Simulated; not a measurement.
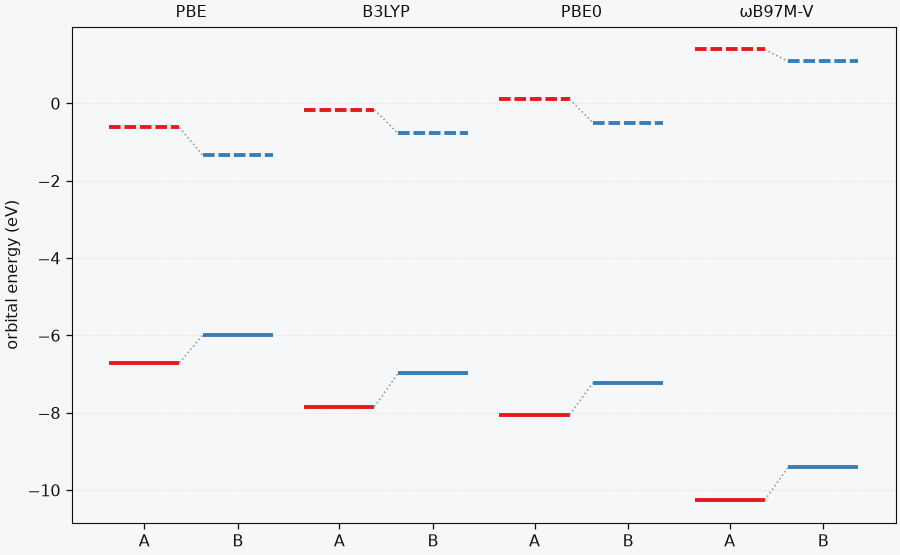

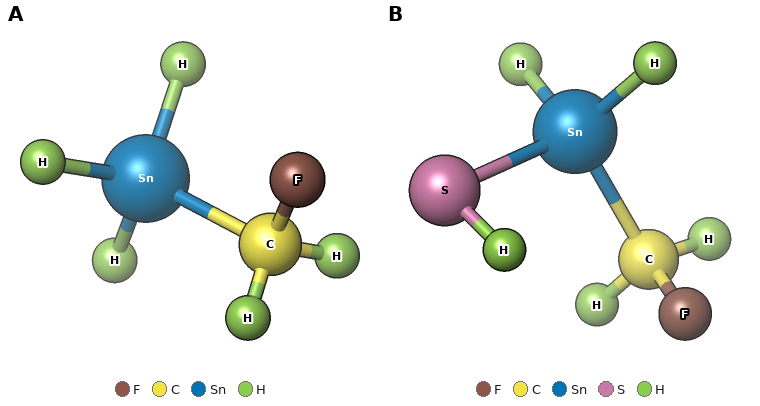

One change: A, CH₅FSn (SMILES F[CH2][SnH3]), becomes B, CH₅FSSn (SMILES F[CH2][SnH2][SH]). H on Sn is replaced by SH. HOMO (solid) and LUMO (dashed) computed in def2-TZVPP at PBE0-D4/def2-TZVP geometries, both minima by their frequencies, gas phase. Empty levels above zero depend strongly on the basis.

Question: What does the change do to HOMO and LUMO?

Answer: PBE: the HOMO rises by 0.71 eV, the LUMO falls by 0.72 eV, and the separation goes from 6.09 to 4.65 eV. B3LYP: the HOMO rises by 0.86 eV, the LUMO falls by 0.61 eV, and the separation goes from 7.68 to 6.21 eV. PBE0: the HOMO rises by 0.83 eV, the LUMO falls by 0.61 eV, and the separation goes from 8.16 to 6.72 eV. ωB97M-V: the HOMO rises by 0.85 eV, the LUMO falls by 0.31 eV, and the separation goes from 11.66 to 10.49 eV.

Question: Do the functionals agree on the effect?

Answer: They agree on the direction for both levels; the HOMO shift lies between 0.71 and 0.86 eV and the LUMO shift between −0.72 and −0.31 eV, while the separations themselves differ by up to 5.8 eV between functionals.

Known limits of this run: core potentials past krypton; spin-orbit coupling is left out, and with Sn it can shift these values; one conformer of each flexible molecule.
